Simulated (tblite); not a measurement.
C6H5Cl: molecular dynamics

System: C6H5Cl, SMILES Clc1ccccc1.
Method: GFN2-xTB Langevin dynamics, gas phase (tblite 0.8.0).

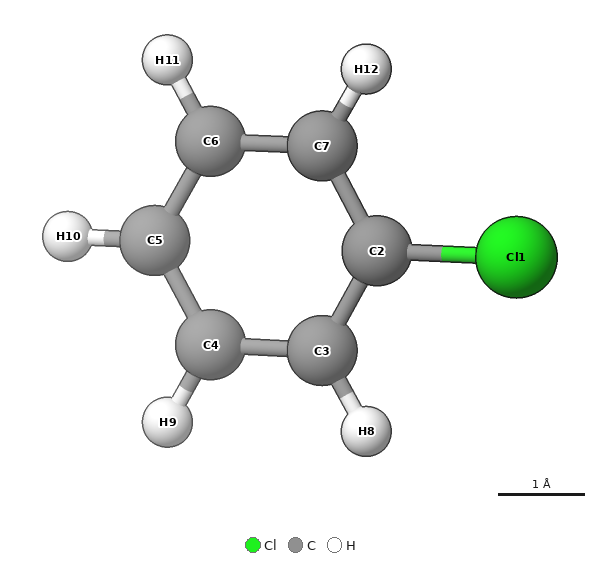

Figure 1. The starting structure (ball-and-stick view, seen at an oblique angle; atoms are numbered from 1 in the order of the input). Bond lengths as drawn: C–C 1.38 to 1.39 Å, C–Cl 1.73 Å and C–H 1.08 Å.

### Input
```
{"job": {"dt": 1.5, "steps": 8000, "equilibration": 400, "friction": 0.005, "h_mass": 4.0, "temperature": 700, "xc": "GFN2-xTB", "basis": "xTB", "kind": "md"}, "charge": 0, "multiplicity": 1}
Cl     3.047392    -0.144391     0.008322
C      1.318739    -0.062639    -0.001815
C      0.580737    -1.234931    -0.018758
C     -0.801448    -1.162210    -0.025913
C     -1.437452     0.067791    -0.015445
C     -0.688275     1.232259     0.000906
C      0.694615     1.174146     0.007287
H      1.083443    -2.189349    -0.026230
H     -1.381893    -2.072471    -0.039948
H     -2.515745     0.118810    -0.020262
H     -1.180295     2.193284     0.008685
H      1.284976     2.076957     0.019062
```

The first line tells a small driver script what to run in tblite; the rest is the geometry in Å.

Run as:
```bash
OMP_NUM_THREADS=1 python <driver script> task.json out
```

### Log
```
t/fs     T/K   E - E0/eV
     0.0    549.1    -0.0000
   525.0    384.3     1.2072
  1050.0    667.1     1.2617
  1575.0    834.1     0.9198
  2100.0   1174.8     1.4658
  2625.0    688.3     1.0113
  3150.0    778.6     0.8081
  3675.0    629.6     0.8004
  4200.0    788.4     1.4781
  4725.0    712.1     1.2001
  5250.0    547.1     1.0479
  5775.0    497.0     0.8615
  6300.0    803.7     0.7836
  6825.0    623.2     0.8555
  7350.0    645.9     0.8377
  7875.0    571.2     0.9459
  8400.0    449.6     1.0393
  8925.0    524.8     1.0427
  9450.0    728.2     0.7184
  9975.0    432.5     0.8572
 10500.0    440.5     0.8140
 11025.0    835.5     1.1964
 11550.0    669.0     0.6556
 12075.0    844.1     0.9681
 12600.0    648.4     0.8449
```

### Trajectory as extended XYZ (Å, eV, eV/Å), 9 of the 25 frames kept, from step=0 to step=8400
```
12
Properties=species:S:1:pos:R:3:forces:R:3 step=0 time_fs=0.0 energy=-542.38990 temperature=549.1
Cl    3.0474   -0.1444    0.0083    0.0020   0.0000  -0.0010
C     1.3187   -0.0626   -0.0018   -0.0010   0.0010   0.0000
C     0.5807   -1.2349   -0.0188   -0.0010   0.0000   0.0000
C    -0.8014   -1.1622   -0.0259   -0.0020   0.0010   0.0000
C    -1.4375    0.0678   -0.0154   -0.0010   0.0000  -0.0010
C    -0.6883    1.2323    0.0009   -0.0020  -0.0010   0.0000
C     0.6946    1.1741    0.0073   -0.0010   0.0010   0.0000
H     1.0834   -2.1893   -0.0262    0.0000  -0.0010   0.0000
H    -1.3819   -2.0725   -0.0399    0.0020   0.0000   0.0020
H    -2.5157    0.1188   -0.0203    0.0010   0.0000  -0.0010
H    -1.1803    2.1933    0.0087    0.0020  -0.0010   0.0000
H     1.2850    2.0770    0.0191    0.0010  -0.0010   0.0020
12
Properties=species:S:1:pos:R:3:forces:R:3 step=1050 time_fs=1575.0 energy=-541.47008 temperature=834.1
Cl   -0.3040   -2.3421   -0.9245    0.0780   0.2110  -0.0300
C    -1.4683   -1.0816   -0.6095   -0.4550   0.2310  -2.6420
C    -1.4577   -0.4554    0.6147   -2.2160   0.0350  -1.1400
C    -2.6367    0.2266    0.9452    0.1870   0.4850  -0.9620
C    -3.6354    0.4510   -0.0417   -0.5320  -0.0960   0.6470
C    -3.4982    0.0120   -1.3558   -0.0020  -0.2720   0.0030
C    -2.3211   -0.7336   -1.6753   -2.0300   0.2080   2.0080
H    -0.6109   -0.8152    1.0854    0.9720   0.2290   2.1870
H    -2.7547    0.6792    1.9152   -0.0410  -0.1030   0.1150
H    -4.6485    0.8636    0.2427    1.4630  -0.2270  -0.0960
H    -4.3991    0.1714   -2.0661    1.9510  -0.3020   0.9670
H    -2.4130   -1.3067   -2.5497    0.6250  -0.3990  -1.0560
12
Properties=species:S:1:pos:R:3:forces:R:3 step=2100 time_fs=3150.0 energy=-541.58179 temperature=778.6
Cl    0.1360    4.3543   -0.7185    2.0420   0.4190   1.2700
C    -1.3000    3.9322   -1.3458   -3.8690  -0.4740  -1.2890
C    -1.4092    3.8273   -2.7490    1.4410   0.9880   0.3790
C    -2.6316    3.8215   -3.3662   -1.9030   0.1100   1.0300
C    -3.8318    3.6952   -2.6044    0.3710   0.1410  -1.0070
C    -3.7044    3.6686   -1.2108   -0.7320   0.0320  -2.0140
C    -2.5352    3.8901   -0.5940    4.0030   0.5070  -0.7590
H    -0.4810    4.0667   -3.3410   -1.0250  -0.5930   0.5590
H    -2.6998    4.1132   -4.3900   -0.0290  -0.3970  -0.5490
H    -4.8310    3.7536   -3.1513    1.4600  -0.2880   1.0260
H    -4.4902    3.6072   -0.5361   -1.8180  -0.0770   0.5260
H    -2.5005    4.2517    0.4033    0.0580  -0.3680   0.8270
12
Properties=species:S:1:pos:R:3:forces:R:3 step=3150 time_fs=4725.0 energy=-541.18982 temperature=712.1
Cl    2.7527    0.5855   -3.8343    0.4200   0.0890  -0.8440
C     1.6231    1.5440   -2.9817   -1.1160  -1.4270  -1.5030
C     0.4455    2.0346   -3.5607    2.7720   0.0270  -4.2660
C    -0.5192    2.5552   -2.8346   -1.8390   1.6500   4.7130
C    -0.3620    2.5924   -1.3848   -0.3200  -0.4120  -0.9640
C     0.8185    2.0638   -0.8482   -3.4630   1.8320  -0.3640
C     1.6758    1.4248   -1.6594    3.8540  -0.8720   2.9300
H     0.5499    2.1577   -4.7041   -0.7420  -0.3010   1.6570
H    -1.3895    3.1478   -3.0445   -0.1540  -0.3800  -1.2420
H    -1.2171    2.9838   -0.7469    1.4510  -0.3540  -0.8820
H     1.0044    2.3390    0.1297    0.4540  -0.3250   1.9400
H     2.6041    0.9983   -1.1145   -1.3170   0.4730  -1.1760
12
Properties=species:S:1:pos:R:3:forces:R:3 step=4200 time_fs=6300.0 energy=-541.60633 temperature=803.7
Cl    2.4881    2.4395   -2.9255    0.0890  -1.0070  -0.8290
C     1.9233    2.7965   -1.3765   -2.5590  -0.9740   1.0550
C     1.0009    2.0599   -0.5867    1.7630   0.4680   0.8300
C     0.7611    2.4644    0.7791   -0.0550  -0.1370  -3.1150
C     0.9827    3.7480    1.1515    1.0960   2.5780  -0.9530
C     1.6236    4.5845    0.1737   -0.1760   0.0180   0.7610
C     2.0880    4.1057   -1.0321    0.1910   1.1670   0.7340
H     0.5833    1.1389   -0.9468    0.2030  -0.3000   0.0920
H     0.2150    1.7737    1.3249   -0.8770  -0.9100   1.1530
H     0.6530    4.2990    2.0533    0.2880  -1.0470  -0.4240
H     1.7831    5.6476    0.3501   -0.2430  -0.2890   0.2300
H     2.5142    4.7194   -1.8124    0.2800   0.4330   0.4650
12
Properties=species:S:1:pos:R:3:forces:R:3 step=5250 time_fs=7875.0 energy=-541.44396 temperature=571.2
Cl    3.0681    1.8121    0.2768    0.4750   0.8650  -0.4260
C     4.2804    3.0901    0.0946    2.5320  -0.9290  -0.4200
C     5.3282    2.9723   -0.9209   -3.1090   1.3260   2.1980
C     6.3468    3.9243   -0.9280   -0.7190  -0.9360  -0.2030
C     6.5570    4.7197    0.1669    1.6180   0.5040  -0.2660
C     5.6966    4.5487    1.2118    2.5180   3.5380   2.3480
C     4.5596    3.9140    1.2114   -4.4190  -4.0140  -0.2700
H     5.0508    2.2634   -1.6546    0.5380  -0.3250  -0.8630
H     6.9575    3.9498   -1.7828    0.8750   0.0340  -0.7610
H     7.4622    5.3852    0.3229   -1.2390  -0.9050  -0.5640
H     5.9258    5.1256    2.1097    0.0730  -0.0480   0.0520
H     3.8801    3.7056    2.0854    0.8570   0.8900  -0.8240
12
Properties=species:S:1:pos:R:3:forces:R:3 step=6300 time_fs=9450.0 energy=-541.67152 temperature=728.2
Cl    3.9427    0.6540    3.1714   -0.3060   0.1820  -0.5850
C     4.1638    0.5190    1.4416   -0.0830   1.2610  -1.3380
C     4.8970   -0.5701    0.9971   -0.7890   0.3010  -0.1460
C     5.2558   -0.7163   -0.3523    0.6520  -1.4370   1.2520
C     5.0466    0.3208   -1.2100   -0.4770   2.1060   0.9240
C     4.3477    1.4961   -0.7701   -0.7760  -1.6720   0.5230
C     3.7492    1.5589    0.4921    2.8350  -3.1920   0.1700
H     5.1587   -1.3537    1.6954   -0.0240   0.1310  -0.0150
H     5.7512   -1.7219   -0.4950   -0.3860   1.5070  -0.7270
H     5.5415    0.5395   -2.1133    0.3390  -0.8360  -1.1340
H     4.1055    2.2196   -1.5400    0.1560   0.1220   0.3490
H     3.1933    2.3701    0.7771   -1.1390   1.5260   0.7270
12
Properties=species:S:1:pos:R:3:forces:R:3 step=7350 time_fs=11025.0 energy=-541.19347 temperature=835.5
Cl    3.3317   -0.0827    2.1332    0.0850   0.2010  -0.5510
C     3.6105   -0.1972    0.3931   -2.3670   0.5950   0.3740
C     4.4106   -1.1872   -0.0622    1.0100   1.5640  -2.8450
C     4.6010   -1.1519   -1.4915    1.3420  -0.9750   0.4470
C     3.8742   -0.3607   -2.3805   -0.1930   0.0500   2.8780
C     2.9380    0.5616   -1.8162    1.5640  -1.7550  -0.5700
C     2.7662    0.6035   -0.4902    3.9640  -3.6810   1.7110
H     5.2422   -1.6330    0.4255   -0.2790  -0.5290   0.9210
H     5.5470   -1.8028   -1.7145   -2.0940   1.1090  -0.6460
H     4.0277   -0.4460   -3.3964    0.3070   0.0530  -1.7530
H     2.3677    1.3060   -2.2575   -0.6920   0.6870  -1.8420
H     2.1261    1.2246   -0.0712   -2.6460   2.6810   1.8770
12
Properties=species:S:1:pos:R:3:forces:R:3 step=8400 time_fs=12600.0 energy=-541.54504 temperature=648.4
Cl    3.9519    2.9477   -1.6676   -0.5460   1.3520  -0.7720
C     3.8621    1.6456   -0.6143    1.1660  -1.2920  -0.1540
C     4.7688    0.6010   -1.0114   -1.8040  -0.5180   2.6210
C     4.8623   -0.4078   -0.0483   -0.6670  -0.7300  -0.2050
C     4.1156   -0.4865    1.1201   -1.4830   1.2180   1.2570
C     3.2725    0.5706    1.4543   -0.3480   2.2540  -1.6600
C     3.0964    1.6787    0.5641    2.8780  -2.9260  -0.9480
H     5.2100    0.4060   -1.9763    0.0440   0.7760   0.1930
H     5.3953   -1.3026   -0.2448    0.8040  -0.5050  -0.4430
H     3.9717   -1.2827    1.8679    1.1070  -0.0320  -0.8940
H     2.7146    0.7640    2.3477   -0.0660  -0.9230   0.4980
H     2.4878    2.4906    0.7339   -1.0850   1.3260   0.5060
```

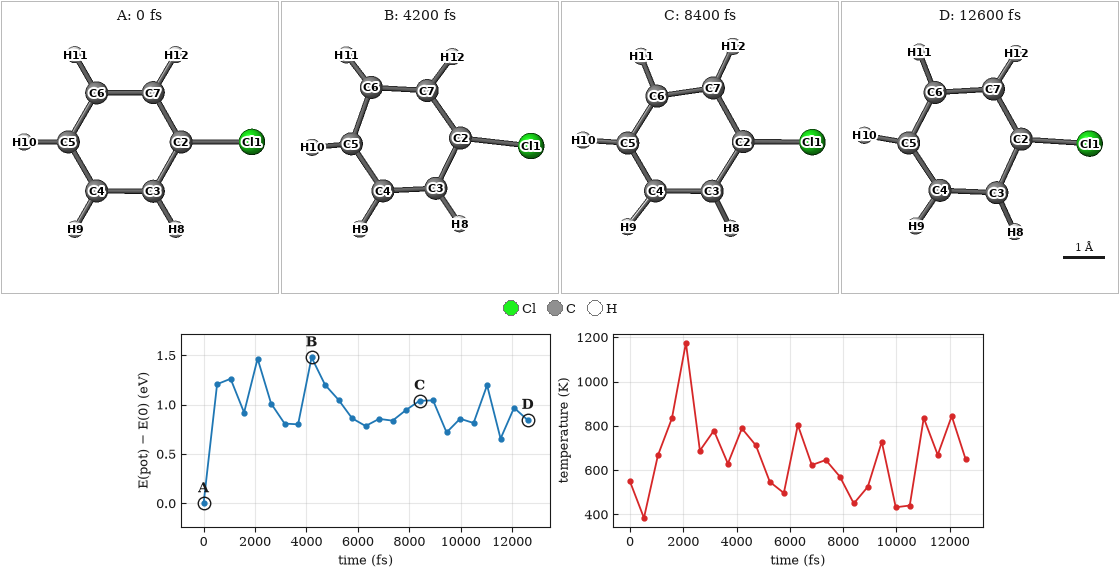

Figure 2. Frames of the molecular dynamics (ball-and-stick, seen on its broad side) above the curves, on which the letters mark them. The trajectory kept here has 25 frames over 12600 fs. The temperature starts at 549 K, ranges from 384 to 1175 K and averages 632 K over the second half. The potential energy ends 0.845 eV above its first value. After an unweighted best fit of the last frame on the first, the root-mean-square displacement is 0.11 Å, and H8 has moved furthest (0.18 Å).

### Summary

```csv
quantity,value
outcome,finished
mean temperature over the second half,632 K
trajectory,"25 frames kept, 12600 fs"
hardware,"1 CPU thread, shared host"
wall time,45 s
peak memory,0.36 GiB
```

Hardware used: one thread of Arm Neoverse V1. The machine was shared with other jobs.
